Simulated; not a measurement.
# Hf3SnSe8: properties of a relaxed candidate

Aim: for this structure of Hf3SnSe8, see whether it has a gap, which orbitals make up the states near it and how charge is shared, tighten the relaxation and test it by its phonons.

Computed with an electronic-structure code (DFT PBE, scalar-relativistic, plane waves, PAW, unless a step's input says otherwise).

1 further run of the same task is left out (set aside as unsound or not needed). Runs told in other sessions of the task aren't counted.

## (1) The starting structure

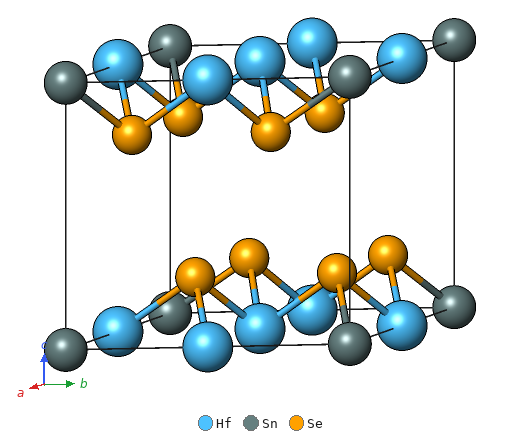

Start, viewed slightly off an axis; hafnium blue, tin teal, selenium orange. Atoms on the faces are drawn again on the opposite ones.

Coordinates:

```xyz
12
Lattice="7.6201 0.0000 0.0000 -3.8101 6.5992 0.0000 0.0000 0.0000 7.1478" Properties=species:S:1:pos:R:3 pbc="T T T"
Hf    3.8101    0.0000    0.0000
Hf    1.9050    3.2996    0.0000
Hf   -1.9050    3.2996    0.0000
Sn    0.0000    0.0000    0.0000
Se    3.8101    2.1997    1.5669
Se    1.8614    5.4742    1.5878
Se    0.0000    2.2501    1.5878
Se   -1.8614    5.4742    1.5878
Se    5.6715    1.1251    5.5600
Se    3.8101    4.3491    5.5600
Se    1.9487    1.1251    5.5600
Se    0.0000    4.3995    5.5809
```

It is the end of an earlier relaxation with the same method, from a generated guess; it is a trial structure. At a tolerance of 0.05 Å it has space group P-3m1 (No. 164); it has 29.95 Å³/atom, an uncorrected energy of -1.05 eV/atom over the elements.

## (2) Electronic structure at the relaxed geometry

File input.yaml:

```yaml
crystal:
  lattice:
    - [7.6201399382, 2.89e-08, 0.0]
    - [-3.8100699941, 6.5992347525, 0.0]
    - [0.0, 0.0, 7.1477939]
  atoms:
    - { symbol: Hf, position: [0.5, 0.0, 0.0] }
    - { symbol: Hf, position: [0.5, 0.5, 0.0] }
    - { symbol: Hf, position: [0.0, 0.5, 0.0] }
    - { symbol: Sn, position: [0.0, 0.0, 0.0] }
    - { symbol: Se, position: [0.6666666667, 0.3333333333, 0.219215] }
    - { symbol: Se, position: [0.65903, 0.829515, 0.222137] }
    - { symbol: Se, position: [0.170485, 0.34097, 0.222137] }
    - { symbol: Se, position: [0.170485, 0.829515, 0.222137] }
    - { symbol: Se, position: [0.829515, 0.170485, 0.777863] }
    - { symbol: Se, position: [0.829515, 0.65903, 0.777863] }
    - { symbol: Se, position: [0.34097, 0.170485, 0.777863] }
    - { symbol: Se, position: [0.3333333333, 0.6666666667, 0.780785] }
basis:
  ecutwfc: 420
kpoints:
  mp_grid: { grid: [6, 6, 6] }
  band_path:
    path:
      - [[0.0, 0.0, 0.0], [0.5, 0.0, 0.0], [0.33333333, 0.33333333, 0.0], [0.0, 0.0, 0.0], [0.0, 0.0, 0.5], [0.5, 0.0, 0.5], [0.33333333, 0.33333333, 0.5], [0.0, 0.0, 0.5]]
      - [[0.5, 0.0, 0.5], [0.5, 0.0, 0.0]]
      - [[0.33333333, 0.33333333, 0.5], [0.33333333, 0.33333333, 0.0]]
    npoints: 10
hamiltonian:
  xc: pbe
scf:
  occupations: { method: gaussian, width: 0.1 }
  n_extra_bands: 30
output:
  forces: true
  stress: true
  eigenvalues: true
  populations: true
  dos: { projected: true, de: 0.02, nscf_kmesh: { grid: [8, 8, 8] } }
  bader: false
```

Run with:

```
> dft run input.yaml --threads 4 --pin off --max-ram 8192MiB --backend cpu --events-out ev --progress --plain --runs-dir out
```

What it wrote:

```text
Warning: RAYON_NUM_THREADS=4 ignored (pool sized by the plan → 4); use --threads N
scf.n_extra_bands = 30 over 110 filled bands (N_el = 220.0): the run solves 140 bands
Engine: dft, aarch64-unknown-linux-gnu
Pseudopotentials: kind: paw
Pseudopotential: Hf, paw, valence charge 26, recommended cutoff 420 eV (normal), Hf.paw
Pseudopotential: Sn, paw, valence charge 14, recommended cutoff 420 eV (normal), Sn.paw
Pseudopotential: Se, paw, valence charge 16, recommended cutoff 420 eV (normal), Se.paw
Functional definition: PBE
  parameter kappa = 0.804
  parameter beta = 0.06672455060314922
  exchange = pbe_x(kappa = kappa, mu = beta*pi^2/3)
  correlation = pbe_c(beta = beta)
Crystal: 12 atoms, lattice volume = 359.442 Å³
Basis set: ecut = 420 eV, 7001 PW (Γ), exchange–correlation on 108×108×96 points (8 copies of the dense FFT grid, shifted against one another)
Bands: 140, of which v1, the nominal top of the filled ones, is band 110 counted from 1 (109 counted from 0)
Symmetry: 12 space group operations
Space group: P-3m1 (ITA 164), of the structure as read, at distance tolerance 7.1e-5 Å
k-points: 34 of 216
Non-local potential: Hf, projectors of the file, l = 0: 3, l = 1: 2, l = 2: 2, l = 3: 3
Non-local potential: Sn, projectors of the file, l = 0: 2, l = 1: 2, l = 2: 2, l = 3: 2
Non-local potential: Se, projectors of the file, l = 0: 2, l = 1: 2, l = 2: 3, l = 3: 1
PAW form: soft (Blöchl's): semilocal exchange-correlation on the pseudo side does not see the compensation charge
PAW one-centre angular grid: Hf, 590 points (default); XC on 64 Gauss nodes
PAW one-centre angular grid: Sn, 590 points (default); XC on 64 Gauss nodes
PAW one-centre angular grid: Se, 590 points (default); XC on 64 Gauss nodes
Initial density: superposition of atomic densities (neutral atoms: chi_scale 0, normalization atom), corrected by the library's trained network
Initial wavefunctions: pseudopotential atomic-orbital guess
Functional: x = pbe(κ = 0.804, μ = 0.2195149727645171), c = pbe(β = 0.06672455060314922)
SCF iter   1: F=—  HF=-96953.587605 eV  |F-HF|=—  |Δ(HF+E_count)|=         —  Δρ=2.26e-3  dr2=4.24e-2  ethr=1.77e-3  ⟨swp⟩=5.0  Hψ=15786  notcnv=0  defer=416
preconditioner: auto → LDOS  [insulator: Δε(μ)=0.122 eV  Ē_g=13.916 eV  σ=0.100 eV  W_gap=0.54  n_scr=82 (ndim 8)  ℏωp=21.1 eV  f_vac=0.234  D(μ)=1.94/eV (n_scr^D=8)  ε∞_Penn≈3.3  β→1.0]
SCF iter   2: F=—  HF=-96953.604474 eV  |F-HF|=—  |Δ(HF+E_count)|=   1.69e-2  Δρ=2.48e-3  dr2=1.18e-1  ethr=1.93e-5  ⟨swp⟩=2.0  Hψ=7345  notcnv=0  defer=690
SCF iter   3: F=—  HF=-96953.582591 eV  |F-HF|=—  |Δ(HF+E_count)|=   2.19e-2  Δρ=7.49e-4  dr2=8.39e-3  ethr=1.93e-5  ⟨swp⟩=2.0  Hψ=5678  notcnv=0  defer=690
SCF iter   4: F=—  HF=-96953.581010 eV  |F-HF|=—  |Δ(HF+E_count)|=   1.58e-3  Δρ=1.66e-4  dr2=2.49e-4  ethr=3.82e-6  ⟨swp⟩=2.0  Hψ=5001  notcnv=0  defer=690
SCF iter   5: F=—  HF=-96953.580923 eV  |F-HF|=—  |Δ(HF+E_count)|=   8.70e-5  Δρ=4.08e-5  dr2=5.06e-6  ethr=1.13e-7  ⟨swp⟩=2.0  Hψ=7226  notcnv=0  defer=690
SCF iter   6: F=—  HF=-96953.581021 eV  |F-HF|=—  |Δ(HF+E_count)|=   9.78e-5  Δρ=1.31e-5  dr2=7.67e-7  ethr=2.30e-9  ⟨swp⟩=2.0  Hψ=8505  notcnv=0  defer=473
SCF iter   7: F=-96953.581021 eV  HF=-96953.581021 eV  |F-HF|=5.08e-9  |Δ(HF+E_count)|=   3.79e-7  Δρ=3.80e-6  dr2=3.18e-8  ethr=4.55e-11  ⟨swp⟩=9.9  Hψ=26013  notcnv=0
SCF 1 converged in 7 iterations: F = -96953.581021 eV  dr2 = 3.18e-8
NSCF: frozen V_eff on 93 k-points
NSCF: frozen V_eff on 65 k-points
SCF converged after 7 iterations
Free energy (F): -96953.581021 eV
Harris-Foulkes:  -96953.581021 eV  (|F-HF|=5.08e-9)
Internal energy: -96953.569020 eV  (E = F + TS)
E sigma→0 (E₀):  -96953.575020 eV
Entropy (-TS):   -0.012001 eV (-1.000 meV/atom)
Fermi energy:    7.409076 eV
--- Per-component energies (eV) ---
  E_band       = -4079.134385
  E_kinetic    = 2392.032357
  E_local      = -50854.638577  (includes V_loc(G=0)·N_el)
  E_nonlocal   = -8532.257537
  E_hartree    = 24459.263078
  E_xc         = -2112.354958
  E_vxc        = -1674.742660  (∫ρ·V_xc dr)
  E_paw        = -40207.459631  (= ΣΔE_a)
  E_vpaw       = 5671.941473  (= ΣTr[D̂ρ^β])
  E_aug_tail   = -0.004655  (compensation charges beyond the density's cutoff)
  E_ewald      = -22098.149097
  E_smearing   = -0.012001  (= −TS)
  E_closure    = -0.000000  (closes the sum)
  Σ components = -96953.581021   (vs F -96953.581021, Δ=0.00e0)
--- Forces (eV/Å), atoms counted from 1 ---
  atom   1  Hf     0.00000000     0.00000000     0.00000000
  atom   2  Hf    -0.00000000    -0.00000000     0.00000000
  atom   3  Hf     0.00000000    -0.00000000    -0.00000000
  atom   4  Sn    -0.00000000     0.00000000    -0.00000000
  atom   5  Se    -0.00000000     0.00000000     0.00084940
  atom   6  Se     0.00020898     0.00012065     0.00044695
  atom   7  Se     0.00000000    -0.00024130     0.00044695
  atom   8  Se    -0.00020898     0.00012065     0.00044695
  atom   9  Se     0.00020898    -0.00012065    -0.00044695
  atom  10  Se    -0.00000000     0.00024130    -0.00044695
  atom  11  Se    -0.00020898    -0.00012065    -0.00044695
  atom  12  Se     0.00000000    -0.00000000    -0.00084940
  max |Σ_I F_I| component: 1.27e-18 eV/Å
--- Stress (GPa, compression-positive) ---
       -0.008511       0.000000       0.000000
        0.000000      -0.008511       0.000000
        0.000000       0.000000       0.005866
  P = ⅓ Tr σ = -0.0037 GPa (-0.037 kbar)
--- Band table (eV; the first three rows and the last of 34) ---
  k-point 0: bands = ["-54.9832", "-54.9810", "-54.9810", "-39.3379", "-39.3378", "-39.3377", "-39.3377", "-39.3376", "-39.3376", "-39.3143", "-39.3143", "-39.3143", "-39.3143", "-39.3139", "-39.3138", "-39.3077", "-39.3075", "-39.3073", "-39.3073", "-39.3072", "-39.3072", "-39.2474", "-39.2474", "-39.2473", "-39.2469", "-39.2469", "-39.2469", "-39.2405", "-39.2404", "-39.2404", "-39.2404", "-39.2403", "-39.2403", "-39.2006", "-39.2006", "-39.2003", "-39.2003", "-39.1898", "-39.1898", "-39.1896", "-39.1896", "-39.1829", "-39.1828", "-23.6627", "-23.6497", "-23.6497", "-23.6040", "-23.6021", "-23.5858", "-23.5858", "-23.5638", "-23.5638", "-14.0621", "-14.0621", "-14.0148", "-14.0148", "-13.9955", "-5.7808", "-5.0459", "-5.0114", "-5.0106", "-5.0106", "-4.9544", "-4.9510", "-4.9510", "-4.9435", "-4.9435", "-4.9367", "-4.9337", "-4.9337", "-4.9310", "-4.9288", "-4.9288", "-4.9270", "-4.9200", "-4.9200", "-4.9186", "-4.9147", "-4.9147", "-4.6384", "-4.5132", "-4.4695", "-4.4695", "-4.3661", "-4.3661", "-4.2189", "0.2955", "2.9526", "2.9526", "3.1933", "3.6544", "3.8747", "3.8747", "5.0671", "5.0671", "5.1975", "5.3465", "5.3465", "5.3777", "5.4376", "5.4376", "5.5987", "6.1376", "6.1376", "6.4056", "6.4395", "6.4395", "6.8262", "6.9250", "7.4703", "7.4703", "8.5625", "8.5625", "8.9252", "9.9247", "9.9247", "10.4229", "10.7537", "10.8205", "10.8205", "10.9922", "11.8260", "11.9943", "11.9943", "12.4678", "12.4678", "12.7764", "12.7764", "12.9905", "13.0356", "13.5197", "13.5720", "13.5720", "14.2737", "14.2737", "14.9706", "15.6359", "15.6359", "15.6584", "16.1869"]
  k-point 1: bands = ["-54.9832", "-54.9810", "-54.9810", "-39.3379", "-39.3378", "-39.3377", "-39.3377", "-39.3376", "-39.3376", "-39.3143", "-39.3143", "-39.3143", "-39.3143", "-39.3139", "-39.3138", "-39.3077", "-39.3075", "-39.3073", "-39.3073", "-39.3072", "-39.3072", "-39.2474", "-39.2474", "-39.2473", "-39.2469", "-39.2469", "-39.2469", "-39.2405", "-39.2404", "-39.2404", "-39.2404", "-39.2403", "-39.2403", "-39.2006", "-39.2006", "-39.2003", "-39.2003", "-39.1898", "-39.1898", "-39.1896", "-39.1896", "-39.1829", "-39.1828", "-23.6627", "-23.6497", "-23.6497", "-23.6040", "-23.6022", "-23.5858", "-23.5858", "-23.5638", "-23.5638", "-14.0621", "-14.0621", "-14.0148", "-14.0148", "-13.9955", "-5.7717", "-5.0488", "-5.0110", "-5.0101", "-5.0101", "-4.9544", "-4.9510", "-4.9510", "-4.9435", "-4.9435", "-4.9367", "-4.9337", "-4.9337", "-4.9310", "-4.9288", "-4.9288", "-4.9270", "-4.9200", "-4.9200", "-4.9186", "-4.9147", "-4.9147", "-4.6423", "-4.5248", "-4.4737", "-4.4737", "-4.3619", "-4.3619", "-4.2161", "0.2986", "2.9456", "2.9456", "3.2588", "3.6289", "3.8438", "3.8438", "5.0610", "5.0610", "5.1894", "5.3273", "5.3273", "5.3742", "5.5101", "5.5101", "5.6719", "6.1739", "6.1739", "6.4200", "6.4437", "6.4437", "6.6381", "6.9085", "7.4654", "7.4654", "8.5479", "8.5479", "8.9101", "9.9223", "9.9223", "10.5262", "10.7533", "10.8207", "10.8207", "11.0128", "11.8593", "11.8593", "12.0230", "12.5052", "12.5052", "12.9236", "12.9236", "12.9417", "13.0654", "13.3581", "13.3581", "13.4126", "14.2908", "14.2908", "14.5524", "15.4169", "15.4169", "15.8062", "16.2134"]
  k-point 2: bands = ["-54.9832", "-54.9810", "-54.9810", "-39.3379", "-39.3378", "-39.3377", "-39.3377", "-39.3376", "-39.3376", "-39.3143", "-39.3143", "-39.3143", "-39.3143", "-39.3139", "-39.3138", "-39.3077", "-39.3075", "-39.3073", "-39.3073", "-39.3072", "-39.3072", "-39.2474", "-39.2474", "-39.2473", "-39.2469", "-39.2469", "-39.2469", "-39.2405", "-39.2404", "-39.2404", "-39.2404", "-39.2403", "-39.2403", "-39.2006", "-39.2006", "-39.2003", "-39.2003", "-39.1898", "-39.1898", "-39.1896", "-39.1896", "-39.1829", "-39.1828", "-23.6627", "-23.6497", "-23.6497", "-23.6040", "-23.6021", "-23.5858", "-23.5858", "-23.5638", "-23.5638", "-14.0621", "-14.0621", "-14.0148", "-14.0148", "-13.9955", "-5.7526", "-5.0551", "-5.0102", "-5.0092", "-5.0092", "-4.9545", "-4.9510", "-4.9510", "-4.9435", "-4.9435", "-4.9367", "-4.9337", "-4.9337", "-4.9310", "-4.9288", "-4.9288", "-4.9270", "-4.9200", "-4.9200", "-4.9186", "-4.9147", "-4.9147", "-4.6495", "-4.5490", "-4.4812", "-4.4812", "-4.3542", "-4.3542", "-4.2100", "0.3042", "2.9332", "2.9332", "3.4083", "3.5809", "3.7812", "3.7812", "5.0701", "5.0701", "5.1737", "5.3174", "5.3174", "5.3795", "5.5986", "5.5986", "5.7865", "6.2588", "6.2588", "6.2728", "6.4479", "6.4479", "6.4487", "6.9117", "7.4566", "7.4566", "8.5137", "8.5137", "8.8673", "9.9154", "9.9154", "10.6384", "10.7527", "10.8231", "10.8231", "11.0620", "11.7359", "11.7359", "12.5356", "12.5356", "12.6002", "12.8492", "12.8996", "12.8996", "12.9998", "13.2206", "13.2206", "13.3731", "13.9992", "14.2509", "14.2509", "15.0531", "15.0531", "15.2294", "16.2561"]
  k-point 33: bands = ["-54.9821", "-54.9821", "-54.9810", "-39.3378", "-39.3377", "-39.3377", "-39.3376", "-39.3376", "-39.3376", "-39.3143", "-39.3143", "-39.3142", "-39.3141", "-39.3140", "-39.3140", "-39.3075", "-39.3075", "-39.3075", "-39.3073", "-39.3072", "-39.3072", "-39.2473", "-39.2473", "-39.2472", "-39.2470", "-39.2470", "-39.2470", "-39.2404", "-39.2404", "-39.2404", "-39.2404", "-39.2404", "-39.2403", "-39.2006", "-39.2004", "-39.2004", "-39.2003", "-39.1898", "-39.1897", "-39.1897", "-39.1896", "-39.1829", "-39.1829", "-23.6412", "-23.6326", "-23.6326", "-23.6072", "-23.6072", "-23.5946", "-23.5946", "-23.5860", "-23.5725", "-14.0617", "-14.0617", "-14.0147", "-14.0147", "-13.9953", "-5.2590", "-5.0909", "-5.0909", "-4.9905", "-4.9905", "-4.9644", "-4.9644", "-4.9593", "-4.9508", "-4.9508", "-4.9507", "-4.9441", "-4.9387", "-4.9387", "-4.9328", "-4.9308", "-4.9308", "-4.9277", "-4.9277", "-4.9246", "-4.9161", "-4.8458", "-4.8427", "-4.8427", "-4.5873", "-4.4176", "-4.4176", "-4.2693", "-4.2693", "0.7921", "3.5057", "3.5057", "3.7876", "3.8928", "4.0020", "4.0020", "4.3665", "4.3665", "4.8662", "4.8662", "4.9003", "5.0554", "5.4380", "5.4380", "5.6772", "5.8648", "5.8905", "5.8905", "6.1713", "6.4441", "6.4441", "6.6514", "6.6514", "8.4173", "9.5046", "9.5046", "9.6154", "9.8824", "9.8824", "10.2429", "10.4622", "10.6972", "10.6972", "11.9419", "11.9419", "11.9640", "12.0134", "12.0724", "12.0724", "12.5289", "12.5289", "12.7804", "14.1500", "14.1500", "14.5463", "14.5463", "14.5932", "15.0342", "15.3321", "15.4053", "15.4053", "15.5251", "15.8308"]
--- Löwdin populations: 12 sites ---
  site symbol       q [e]
     0     Hf     25.2258
     1     Hf     25.2258
     2     Hf     25.2258
     3     Sn     13.3366
     4     Se     16.3027
     5     Se     16.2997
     6     Se     16.2997
     7     Se     16.2997
     8     Se     16.2997
     9     Se     16.2997
    10     Se     16.2997
    11     Se     16.3027
  spilling = 0.002648 (of n_electrons = 220.000000)
```

Wall time 2.1 min (4 threads of Arm Neoverse V1, shared host); peak memory 3.2 GiB.

Per atom:

```tsv
atom	Löwdin electrons
Hf1	25.23
Hf2	25.23
Hf3	25.23
Sn4	13.34
Se5	16.30
Se6	16.30
Se7	16.30
Se8	16.30
Se9	16.30
Se10	16.30
Se11	16.30
Se12	16.30
```

The Löwdin counts miss 0.58 of the 220 electrons, which the atomic orbitals do not span, so they are no charges.

From bands.tsv, the levels nearest the Fermi level at the path's corners, in eV from the Fermi level:

| point | band 107 | band 108 | band 109 | band 110 | band 111 | band 112 | band 113 | band 114 |
| --- | --- | --- | --- | --- | --- | --- | --- | --- |
| Γ | -0.97 | -0.58 | -0.48 | 0.06 | 0.06 | 1.15 | 1.15 | 1.52 |
| M | -0.72 | -0.69 | -0.47 | -0.36 | 0.96 | 1.30 | 2.11 | 2.59 |
| K | -0.98 | -0.98 | -0.51 | -0.51 | 0.97 | 2.05 | 2.05 | 2.41 |
| Γ | -0.97 | -0.58 | -0.48 | 0.06 | 0.06 | 1.15 | 1.15 | 1.52 |
| A | -0.96 | -0.95 | -0.49 | 0.04 | 0.04 | 1.08 | 1.08 | 1.43 |
| L | -0.93 | -0.80 | -0.72 | -0.37 | 0.95 | 1.27 | 2.12 | 2.43 |
| H | -0.96 | -0.96 | -0.76 | -0.76 | 1.01 | 2.10 | 2.10 | 2.21 |
| A | -0.96 | -0.95 | -0.49 | 0.04 | 0.04 | 1.08 | 1.08 | 1.43 |
| L | -0.93 | -0.80 | -0.72 | -0.37 | 0.95 | 1.27 | 2.12 | 2.43 |
| M | -0.72 | -0.69 | -0.47 | -0.36 | 0.96 | 1.30 | 2.11 | 2.59 |
| H | -0.96 | -0.96 | -0.76 | -0.76 | 1.01 | 2.10 | 2.10 | 2.21 |
| K | -0.98 | -0.98 | -0.51 | -0.51 | 0.97 | 2.05 | 2.05 | 2.41 |

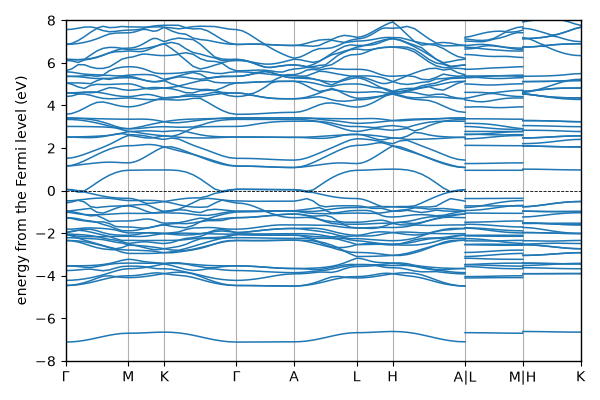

Bands along the path. Deeper bands lie below the window drawn.

Counts of states by energy window (eV from the Fermi level), total and by projection:

```csv
from,to,total,Hf 5d,Sn 5p,Se 4p
-7,-6,1.87,0.09,0.00,0.57
-6,-5,0.00,0.00,0.00,0.00
-5,-4,2.55,0.38,0.11,1.59
-4,-3,9.59,1.15,0.97,6.32
-3,-2,13.38,3.27,0.20,9.42
-2,-1,12.48,1.48,0.14,10.28
-1,0,8.00,0.51,0.04,7.17
0,1,1.71,0.56,0.03,0.73
1,2,4.05,2.88,0.02,0.84
2,3,7.93,5.81,0.12,1.62
3,4,6.61,4.73,0.18,1.13
4,5,9.67,3.21,2.08,2.53
5,6,9.19,3.00,1.09,2.66
```

Below -7 eV lie 172 or so more states.

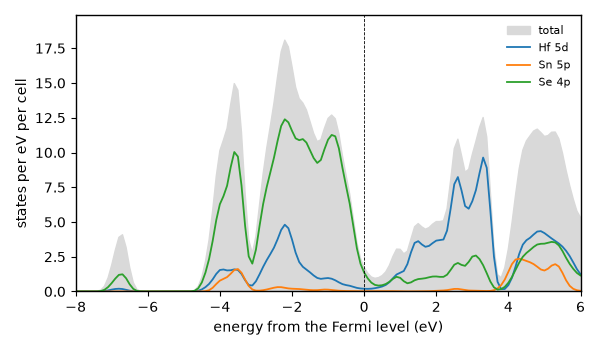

Total and projected density of states, smoothed over about 0.40 eV.

[end of part 1 of 2]
